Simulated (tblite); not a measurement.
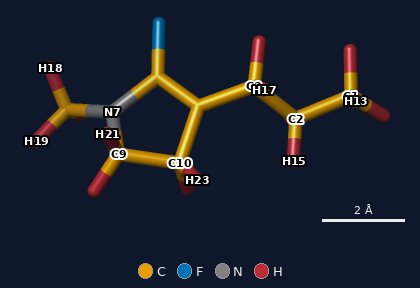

Figure 1. The starting structure (stick view, seen at a tilt; atoms are numbered from 1 in the order of the input).

**Run report: C$_{8}$H$_{14}$FN, geometry relaxation**

The run: geometry relaxation of C$_{8}$H$_{14}$FN. Method and program: GFN2-xTB geometry optimisation, gas phase (tblite 0.8.0).

It belongs to a series of runs on one base structure; here: H on C replaced by nPr.

### What the program printed
```
step      E/eV     max force
  0    -867.81734    2.067
  1    -868.04011    1.122
  2    -868.14793    0.841
  3    -868.21794    0.666
  4    -868.26837    0.546
  5    -868.30372    0.450
  6    -868.34024    0.392
  7    -868.37159    0.392
  8    -868.40039    0.419
  9    -868.42686    0.337
 10    -868.45196    0.355
 11    -868.47575    0.341
 12    -868.49713    0.286
 13    -868.51350    0.291
 14    -868.52571    0.231
 15    -868.53677    0.279
 16    -868.54707    0.231
 17    -868.55478    0.153
 18    -868.55989    0.151
 19    -868.56423    0.175
 20    -868.56953    0.181
 21    -868.57610    0.167
 22    -868.58268    0.177
 23    -868.58820    0.155
 24    -868.59314    0.175
 25    -868.59855    0.185
 26    -868.60443    0.171
 27    -868.61067    0.171
 28    -868.61796    0.220
 29    -868.62691    0.285
 30    -868.63670    0.283
 31    -868.64568    0.202
 32    -868.65229    0.215
 33    -868.65687    0.194
 34    -868.66220    0.152
 35    -868.66672    0.126
 36    -868.66866    0.092
 37    -868.67073    0.107
 38    -868.67297    0.129
 39    -868.67571    0.138
 40    -868.67848    0.143
 41    -868.68136    0.136
 42    -868.68462    0.138
 43    -868.68795    0.142
 44    -868.69142    0.142
 45    -868.69488    0.138
 46    -868.69945    0.166
 47    -868.70295    0.142
 48    -868.70702    0.114
 49    -868.70954    0.105
 50    -868.71130    0.110
 51    -868.71258    0.073
 52    -868.71402    0.072
 53    -868.71574    0.122
 54    -868.71785    0.136
 55    -868.72022    0.113
 56    -868.72250    0.088
 57    -868.72425    0.080
 58    -868.72637    0.132
 59    -868.72845    0.123
 60    -868.73041    0.096
 61    -868.73188    0.101
 62    -868.73311    0.082
 63    -868.73417    0.077
 64    -868.73510    0.056
 65    -868.73580    0.047
 66    -868.73631    0.042
 67    -868.73671    0.043
 68    -868.73717    0.055
 69    -868.73779    0.054
 70    -868.73858    0.073
 71    -868.73944    0.067
 72    -868.74020    0.050
 73    -868.74087    0.053
 74    -868.74154    0.053
 75    -868.74217    0.072
 76    -868.74275    0.059
 77    -868.74323    0.045
 78    -868.74363    0.042
 79    -868.74408    0.048
 80    -868.74473    0.050
 81    -868.74530    0.051
 82    -868.74575    0.041
 83    -868.74616    0.052
 84    -868.74664    0.053
 85    -868.74713    0.053
 86    -868.74751    0.034
 87    -868.74779    0.031
 88    -868.74809    0.035
 89    -868.74847    0.037
 90    -868.74884    0.035
 91    -868.74910    0.032
 92    -868.74927    0.026
 93    -868.74942    0.026
 94    -868.74958    0.026
 95    -868.74970    0.026
 96    -868.74978    0.019
 97    -868.74984    0.016
 98    -868.74991    0.016
 99    -868.74996    0.015
100    -868.75000    0.016
101    -868.75004    0.013
102    -868.75007    0.012
103    -868.75011    0.012
104    -868.75015    0.010
105    -868.75017    0.009
```

### Trajectory as extended XYZ (Å, eV, eV/Å), 9 of the 106 frames kept, from step=0 to step=105
```
24
Properties=species:S:1:pos:R:3:forces:R:3 step=0 energy=-867.81734
C    -3.6695   -0.3485    0.3214   -0.1860   0.7640  -0.0920
C    -2.2193   -0.6683    0.0077   -0.5730  -1.0160  -0.2110
C    -1.4430    0.5988    0.1842    0.2010   0.8290   0.8680
C    -0.0030    0.3638   -0.1123   -0.0850   0.8640   1.8760
C     1.0248    0.5410    0.7510    0.3470  -0.8770  -1.7070
F     0.9562    0.9909    2.0262    0.4820  -0.4320  -0.7430
N     2.2273    0.1892    0.0599   -0.0370   0.2480   1.1600
C     3.4873   -0.2705    0.5808    0.2960   0.8860   0.3500
C     1.9518    0.3801   -1.3551   -0.2220   0.3520   0.5760
C     0.5220   -0.1489   -1.4070    0.2510  -0.2570  -0.5540
H    -4.2883   -1.2523    0.2728   -0.0040   0.5710   0.1430
H    -3.7143    0.1766    1.3008   -0.2380  -0.7720  -0.4400
H    -3.9850    0.4249   -0.4151   -0.2240  -0.7570   0.3570
H    -1.8588   -1.4922    0.6552   -0.0270   0.4960  -0.2270
H    -2.1371   -1.0031   -1.0364   -0.0210  -0.0690   0.2210
H    -1.5879    0.9186    1.2677    0.4030  -0.0350  -1.2660
H    -1.8921    1.3682   -0.4912    0.4300  -0.3190   0.4890
H     3.7951    0.4750    1.3516    0.3360  -0.4460  -0.3950
H     4.2263   -0.2946   -0.2634   -0.6370  -0.0190   0.9360
H     3.4474   -1.2485    1.1017   -0.1470   0.2340  -0.4820
H     1.9786    1.5013   -1.5017    0.0340  -0.8780  -0.5150
H     2.6451   -0.1646   -1.9995   -0.0210   0.2670   0.1650
H    -0.0437    0.2491   -2.2428   -0.0420  -0.3120  -0.1910
H     0.5682   -1.2663   -1.3821   -0.3160   0.6780  -0.3190
24
Properties=species:S:1:pos:R:3:forces:R:3 step=13 energy=-868.51350
C    -3.7558   -0.3698    0.3146    0.0020   0.1470   0.0190
C    -2.2899   -0.6502    0.0194    0.0810  -0.0840  -0.0060
C    -1.4241    0.5987    0.2092    0.1110   0.0600   0.1270
C     0.0249    0.3486   -0.0666   -0.0520  -0.0130  -0.0380
C     1.1043    0.5062    0.7067   -0.0910  -0.0610   0.0310
F     1.1318    0.7702    2.0221   -0.0410   0.0960   0.0510
N     2.3262    0.4393    0.0594   -0.1390   0.0240   0.0490
C     3.4999   -0.1783    0.6228    0.0220   0.0830   0.0980
C     1.9889    0.3558   -1.3576   -0.0470   0.0480  -0.1050
C     0.5319   -0.1231   -1.4145    0.0830  -0.0180  -0.1620
H    -4.3741   -1.2640    0.2620    0.1460  -0.0250  -0.0060
H    -3.8449    0.0588    1.3079   -0.0840  -0.0310   0.1250
H    -4.1521    0.3547   -0.3904   -0.0270   0.0530  -0.0950
H    -1.9210   -1.4294    0.6846   -0.0020  -0.0910   0.0980
H    -2.1738   -1.0127   -1.0007   -0.0440  -0.0200  -0.1160
H    -1.5250    0.9630    1.2327   -0.0230  -0.0180   0.0600
H    -1.7911    1.3925   -0.4569    0.0830  -0.1150   0.0150
H     3.8980    0.4449    1.4216    0.0010   0.2070   0.0820
H     4.2583   -0.2509   -0.1528   -0.0200  -0.0720  -0.0060
H     3.3209   -1.1616    1.0665   -0.1220  -0.1940  -0.1790
H     2.0184    1.3874   -1.7380    0.1160  -0.0610  -0.1430
H     2.6985   -0.2482   -1.9180   -0.0190  -0.1260   0.0300
H     0.0102    0.3028   -2.2687   -0.0560   0.1320   0.0480
H     0.4279   -1.2150   -1.4908    0.1220   0.0800   0.0220
24
Properties=species:S:1:pos:R:3:forces:R:3 step=26 energy=-868.60443
C    -3.7631   -0.3716    0.3310    0.0730  -0.0340  -0.0290
C    -2.2910   -0.6766    0.0563   -0.0150   0.0620   0.0170
C    -1.4008    0.5585    0.2532   -0.0460  -0.0790  -0.0560
C     0.0354    0.3192   -0.0701    0.0550   0.0540   0.0140
C     1.1057    0.5489    0.6883    0.0530   0.0080   0.0370
F     1.1342    0.8229    2.0021   -0.0830   0.0600   0.0300
N     2.3288    0.5504    0.0370    0.0780  -0.0400  -0.0670
C     3.4568   -0.1402    0.6265   -0.0450  -0.0020   0.0240
C     2.0251    0.3385   -1.3807    0.0420  -0.0900  -0.0170
C     0.5417   -0.0570   -1.4481   -0.0820   0.0340   0.0530
H    -4.3548   -1.2811    0.2282    0.0100   0.0840   0.0230
H    -3.9029    0.0222    1.3376    0.0500  -0.0520  -0.0660
H    -4.1387    0.3644   -0.3789    0.0200  -0.0190   0.0390
H    -1.9549   -1.4755    0.7241    0.0020   0.0620  -0.0700
H    -2.1897   -1.0246   -0.9771    0.0230  -0.0200   0.1200
H    -1.4738    0.9219    1.2802   -0.0410  -0.0700   0.0070
H    -1.7545    1.3553   -0.4108   -0.1060   0.0000   0.0270
H     3.8107    0.4301    1.4864   -0.0020  -0.0100  -0.0060
H     4.2519   -0.1926   -0.1179   -0.0320  -0.0160   0.1420
H     3.1953   -1.1527    0.9685    0.0860   0.0410  -0.1120
H     2.2346    1.2758   -1.9082   -0.1060   0.0160  -0.0290
H     2.6671   -0.4323   -1.8037    0.0600  -0.0800  -0.0250
H    -0.0116    0.4493   -2.2355    0.1000   0.1230  -0.0640
H     0.4369   -1.1334   -1.6139   -0.0960  -0.0300   0.0070
24
Properties=species:S:1:pos:R:3:forces:R:3 step=39 energy=-868.67571
C    -3.7196   -0.3959    0.3377   -0.0350   0.0090  -0.0030
C    -2.2574   -0.7315    0.0783    0.0390   0.0320   0.0010
C    -1.3990    0.5195    0.2852    0.0520   0.0990   0.0160
C     0.0356    0.3856   -0.1065   -0.0120  -0.0180  -0.0090
C     1.1082    0.6490    0.6371   -0.0190   0.0180  -0.0270
F     1.1101    1.0120    1.9308    0.0380  -0.0640  -0.0080
N     2.3401    0.6033   -0.0094   -0.0340   0.0470   0.0410
C     3.4156   -0.1157    0.6432   -0.0140   0.0260   0.0080
C     2.0446    0.2323   -1.3957    0.0020  -0.0330   0.0120
C     0.5145    0.0413   -1.4968    0.0820  -0.0090  -0.0160
H    -4.3502   -1.2676    0.1914   -0.0310  -0.0510   0.0100
H    -3.8542   -0.0352    1.3545    0.0020  -0.0350   0.0380
H    -4.0538    0.3872   -0.3389   -0.0180  -0.0060  -0.0450
H    -1.9371   -1.5210    0.7605    0.0510   0.0050  -0.0060
H    -2.1444   -1.1028   -0.9416    0.0170   0.0340  -0.0230
H    -1.4423    0.8044    1.3388    0.0020   0.0330  -0.0070
H    -1.8414    1.3347   -0.2984   -0.0080   0.0030  -0.0180
H     3.6355    0.3511    1.6019   -0.0630   0.0360   0.0060
H     4.3060   -0.0619    0.0190   -0.0160   0.0190   0.0060
H     3.1551   -1.1675    0.8159    0.0690  -0.0610  -0.0130
H     2.3866    1.0379   -2.0530    0.0050   0.0170   0.0340
H     2.5975   -0.6700   -1.6602   -0.0450  -0.1180  -0.0560
H     0.0955    0.7129   -2.2486   -0.0600  -0.0280   0.0600
H     0.2427   -0.9826   -1.7707   -0.0050   0.0420  -0.0030
24
Properties=species:S:1:pos:R:3:forces:R:3 step=52 energy=-868.71402
C    -3.7019   -0.4397    0.3448   -0.0060   0.0060   0.0080
C    -2.2219   -0.6900    0.0760   -0.0480   0.0110   0.0110
C    -1.4000    0.5862    0.2895   -0.0660  -0.0240  -0.0170
C     0.0256    0.4274   -0.1134   -0.0170   0.0270   0.0050
C     1.1117    0.6343    0.6240    0.0040  -0.0020  -0.0070
F     1.1547    0.9614    1.9260   -0.0500  -0.0040   0.0010
N     2.3277    0.5520   -0.0394    0.0460   0.0100  -0.0030
C     3.4148   -0.0934    0.6575    0.0480  -0.0280   0.0170
C     2.0212    0.1340   -1.4082   -0.0070  -0.0180   0.0010
C     0.4815    0.0926   -1.5141   -0.0360   0.0170   0.0340
H    -4.2922   -1.3399    0.1838    0.0660  -0.0080   0.0090
H    -3.8548   -0.1088    1.3699    0.0150  -0.0120   0.0040
H    -4.0797    0.3348   -0.3201    0.0030   0.0000  -0.0030
H    -1.8489   -1.4720    0.7417   -0.0220   0.0010  -0.0390
H    -2.0956   -1.0313   -0.9544   -0.0200   0.0010   0.0440
H    -1.4379    0.8768    1.3413   -0.0140  -0.0070  -0.0050
H    -1.8542    1.3912   -0.2966   -0.0020   0.0270  -0.0370
H     3.4699    0.3290    1.6588    0.0450  -0.0030   0.0240
H     4.3546    0.1027    0.1441   -0.0220   0.0160  -0.0590
H     3.2705   -1.1798    0.7433    0.0320  -0.0030  -0.0410
H     2.4569    0.8562   -2.1057    0.0000  -0.0020   0.0370
H     2.4607   -0.8457   -1.6238    0.0110  -0.0210   0.0660
H     0.1040    0.8324   -2.2228    0.0410  -0.0250  -0.0270
H     0.1215   -0.8906   -1.8279   -0.0030   0.0400  -0.0240
24
Properties=species:S:1:pos:R:3:forces:R:3 step=66 energy=-868.73631
C    -3.7014   -0.4737    0.3645    0.0000   0.0070   0.0140
C    -2.2201   -0.6539    0.0628   -0.0010  -0.0070  -0.0050
C    -1.4238    0.6399    0.2620   -0.0020  -0.0060   0.0000
C     0.0073    0.4742   -0.1235    0.0120   0.0000   0.0000
C     1.0892    0.6151    0.6386    0.0120   0.0100   0.0080
F     1.1162    0.9199    1.9458    0.0070  -0.0110   0.0130
N     2.3085    0.5177   -0.0160   -0.0070  -0.0320  -0.0200
C     3.4456   -0.0748    0.6447   -0.0340   0.0090  -0.0070
C     2.0070    0.0514   -1.3673    0.0350   0.0130  -0.0070
C     0.4757    0.1454   -1.5211    0.0120  -0.0010   0.0030
H    -4.2338   -1.4088    0.2040   -0.0150   0.0180   0.0140
H    -3.8522   -0.1636    1.3956    0.0140   0.0000   0.0210
H    -4.1338    0.2842   -0.2852    0.0000   0.0010  -0.0090
H    -1.8039   -1.4275    0.7113   -0.0070  -0.0210  -0.0130
H    -2.1084   -0.9837   -0.9716   -0.0010  -0.0220  -0.0040
H    -1.4689    0.9433    1.3090   -0.0370   0.0060   0.0200
H    -1.8792    1.4326   -0.3398    0.0050   0.0000  -0.0300
H     3.4740    0.2675    1.6770    0.0140   0.0060  -0.0030
H     4.3552    0.2481    0.1369   -0.0040  -0.0130   0.0160
H     3.4023   -1.1736    0.6312    0.0220   0.0180   0.0260
H     2.5366    0.6827   -2.0853   -0.0040  -0.0100  -0.0240
H     2.3598   -0.9811   -1.4972   -0.0300   0.0200   0.0090
H     0.1907    0.9305   -2.2247    0.0070   0.0160   0.0170
H     0.0458   -0.7922   -1.8774    0.0020  -0.0010  -0.0390
24
Properties=species:S:1:pos:R:3:forces:R:3 step=79 energy=-868.74408
C    -3.7003   -0.4814    0.3886    0.0170   0.0050   0.0010
C    -2.2264   -0.6700    0.0520    0.0130   0.0120   0.0070
C    -1.4317    0.6282    0.2384    0.0070   0.0230   0.0060
C     0.0073    0.4687   -0.1251   -0.0250  -0.0060  -0.0150
C     1.0891    0.6042    0.6400   -0.0300   0.0120  -0.0290
F     1.1218    0.8970    1.9501   -0.0170  -0.0330  -0.0160
N     2.3074    0.5137   -0.0212   -0.0060   0.0060   0.0320
C     3.4524   -0.0520    0.6467    0.0440  -0.0020   0.0180
C     2.0038    0.0127   -1.3568   -0.0330   0.0030  -0.0080
C     0.4854    0.1953   -1.5324   -0.0130  -0.0160  -0.0300
H    -4.2466   -1.4109    0.2426    0.0020   0.0140   0.0010
H    -3.8198   -0.1723    1.4248    0.0040   0.0040  -0.0040
H    -4.1419    0.2819   -0.2496    0.0030  -0.0160   0.0120
H    -1.7993   -1.4433    0.6944   -0.0050  -0.0090  -0.0200
H    -2.1334   -1.0011   -0.9845   -0.0080  -0.0130   0.0210
H    -1.5047    0.9517    1.2790    0.0120  -0.0040  -0.0170
H    -1.8792    1.4053   -0.3910    0.0110  -0.0080   0.0100
H     3.4660    0.2775    1.6839   -0.0150   0.0200  -0.0200
H     4.3605    0.2986    0.1549   -0.0020  -0.0030  -0.0090
H     3.4428   -1.1508    0.6224   -0.0010  -0.0100   0.0210
H     2.5799    0.5667   -2.1007    0.0320   0.0070   0.0150
H     2.2761   -1.0497   -1.4300    0.0280  -0.0030  -0.0050
H     0.2559    1.0420   -2.1850    0.0130   0.0030   0.0220
H     0.0235   -0.6923   -1.9672   -0.0320   0.0120   0.0080
24
Properties=species:S:1:pos:R:3:forces:R:3 step=92 energy=-868.74927
C    -3.7034   -0.4743    0.4125    0.0080   0.0060   0.0050
C    -2.2392   -0.6800    0.0463    0.0020  -0.0020   0.0010
C    -1.4354    0.6155    0.2123   -0.0120  -0.0010  -0.0030
C     0.0036    0.4480   -0.1403   -0.0070  -0.0060  -0.0050
C     1.0756    0.5632    0.6411   -0.0030  -0.0020  -0.0040
F     1.0896    0.8097    1.9606    0.0030  -0.0020  -0.0060
N     2.2992    0.4955   -0.0101   -0.0040   0.0090  -0.0170
C     3.4598   -0.0378    0.6562   -0.0180  -0.0020  -0.0050
C     2.0119    0.0093   -1.3551    0.0050  -0.0020  -0.0060
C     0.4980    0.2129   -1.5486    0.0000   0.0040   0.0010
H    -4.2670   -1.3972    0.2913    0.0210   0.0100  -0.0070
H    -3.7940   -0.1510    1.4471   -0.0050   0.0020   0.0040
H    -4.1486    0.2877   -0.2241   -0.0130  -0.0070   0.0040
H    -1.8063   -1.4549    0.6820    0.0050   0.0000   0.0110
H    -2.1691   -1.0200   -0.9888   -0.0010   0.0030  -0.0040
H    -1.5128    0.9577    1.2458    0.0130  -0.0090   0.0140
H    -1.8723    1.3847   -0.4320   -0.0240   0.0060  -0.0070
H     3.4953    0.3562    1.6700    0.0240  -0.0070  -0.0060
H     4.3516    0.2823    0.1160   -0.0040  -0.0010   0.0250
H     3.4491   -1.1366    0.6975    0.0000   0.0030   0.0140
H     2.6076    0.5660   -2.0822    0.0050   0.0020   0.0110
H     2.2811   -1.0543   -1.4345   -0.0170  -0.0010  -0.0060
H     0.2911    1.0867   -2.1716    0.0070   0.0060  -0.0100
H     0.0227   -0.6495   -2.0172    0.0120  -0.0090  -0.0050
24
Properties=species:S:1:pos:R:3:forces:R:3 step=105 energy=-868.75017
C    -3.7012   -0.4755    0.4193   -0.0050   0.0000   0.0040
C    -2.2382   -0.6808    0.0489   -0.0020   0.0010   0.0020
C    -1.4360    0.6159    0.2094    0.0020  -0.0020  -0.0020
C     0.0016    0.4513   -0.1523   -0.0010   0.0040  -0.0030
C     1.0714    0.5598    0.6333   -0.0030   0.0020  -0.0010
F     1.0800    0.7978    1.9544    0.0040   0.0020  -0.0020
N     2.2975    0.4935   -0.0131   -0.0030   0.0010   0.0030
C     3.4553   -0.0361    0.6614   -0.0020  -0.0040  -0.0010
C     2.0136    0.0058   -1.3581   -0.0030   0.0010   0.0020
C     0.5023    0.2231   -1.5600   -0.0020  -0.0010  -0.0040
H    -4.2616   -1.3996    0.2982    0.0010  -0.0060  -0.0010
H    -3.7916   -0.1525    1.4540    0.0050   0.0000   0.0080
H    -4.1518    0.2849   -0.2153    0.0000  -0.0020  -0.0050
H    -1.8033   -1.4537    0.6861    0.0050   0.0050  -0.0010
H    -2.1722   -1.0233   -0.9858    0.0060   0.0050   0.0020
H    -1.5011    0.9527    1.2462   -0.0050  -0.0010  -0.0080
H    -1.8842    1.3857   -0.4274    0.0060  -0.0020   0.0020
H     3.4914    0.3659    1.6721   -0.0010  -0.0010  -0.0060
H     4.3501    0.2788    0.1238   -0.0020  -0.0020   0.0020
H     3.4442   -1.1341    0.7139   -0.0050  -0.0040   0.0020
H     2.6205    0.5534   -2.0824    0.0000   0.0060   0.0000
H     2.2685   -1.0615   -1.4342    0.0020  -0.0020   0.0040
H     0.3063    1.1021   -2.1798    0.0050   0.0050   0.0030
H     0.0265   -0.6337   -2.0382   -0.0010  -0.0040  -0.0010
```

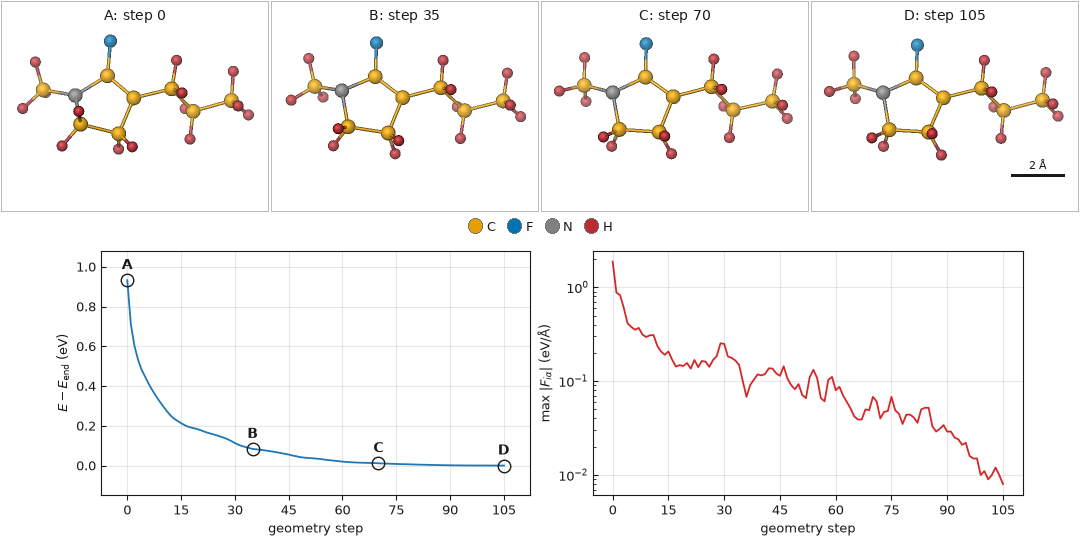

Figure 2. Frames of the relaxation (ball-and-stick view, seen at a tilt) above the curves, on which the letters mark them (steps are counted from 0).

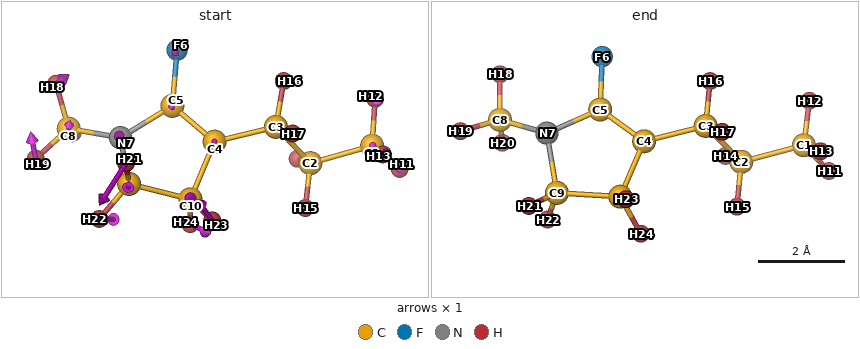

Figure 3. Before (left) and after (right) the relaxation, at one scale (ball-and-stick view, seen at a tilt). The pink arrows give the displacements, at true length. The atom that moves furthest after the best rigid fit is H21 (1.31 Å). Largest moves by element: H 1.31 Å, C 0.40 Å, N 0.32 Å, F 0.22 Å. Distances before and after: C3–H16 1.139 → 1.092 Å, C5–N7 1.431 → 1.388 Å, C9–H21 1.131 → 1.092 Å, C2–C3 1.496 → 1.533 Å. Among the angles that change: C5–N7–C8 129.8° → 120.6°, C4–C5–N7 107.3° → 115.5°, F6–C5–N7 125.4° → 117.5°. After 105 geometry steps the energy has fallen by 0.933 eV. The largest force component goes from 1.9 to 0.008 eV/Å. (Atoms are counted from 1 in the order of the input.)

This output came from the following input.

### Input
```
{"job": {"kind": "relax", "xc": "GFN2-xTB", "basis": "xTB"}, "charge": 0, "multiplicity": 1}
C     -3.669500    -0.348500     0.321400
C     -2.219300    -0.668300     0.007700
C     -1.443000     0.598800     0.184200
C     -0.003000     0.363800    -0.112300
C      1.024800     0.541000     0.751000
F      0.956200     0.990900     2.026200
N      2.227300     0.189200     0.059900
C      3.487300    -0.270500     0.580800
C      1.951800     0.380100    -1.355100
C      0.522000    -0.148900    -1.407000
H     -4.288300    -1.252300     0.272800
H     -3.714300     0.176600     1.300800
H     -3.985000     0.424900    -0.415100
H     -1.858800    -1.492200     0.655200
H     -2.137100    -1.003100    -1.036400
H     -1.587900     0.918600     1.267700
H     -1.892100     1.368200    -0.491200
H      3.795100     0.475000     1.351600
H      4.226300    -0.294600    -0.263400
H      3.447400    -1.248500     1.101700
H      1.978600     1.501300    -1.501700
H      2.645100    -0.164600    -1.999500
H     -0.043700     0.249100    -2.242800
H      0.568200    -1.266300    -1.382100
```

The first line tells a small driver script what to run in tblite; the rest is the geometry in Å.

Command:
```bash
OMP_NUM_THREADS=1 python <driver script> task.json out
```

### Key numbers

| quantity | value |
| --- | --- |
| outcome | converged |
| total energy | −868.7502 eV |
| hardware | 1 CPU thread, shared host |
| wall time | 0.75 s |
| peak memory | 0.18 GiB |

Hardware: one thread of Arm Neoverse V2. The machine was shared with other jobs.
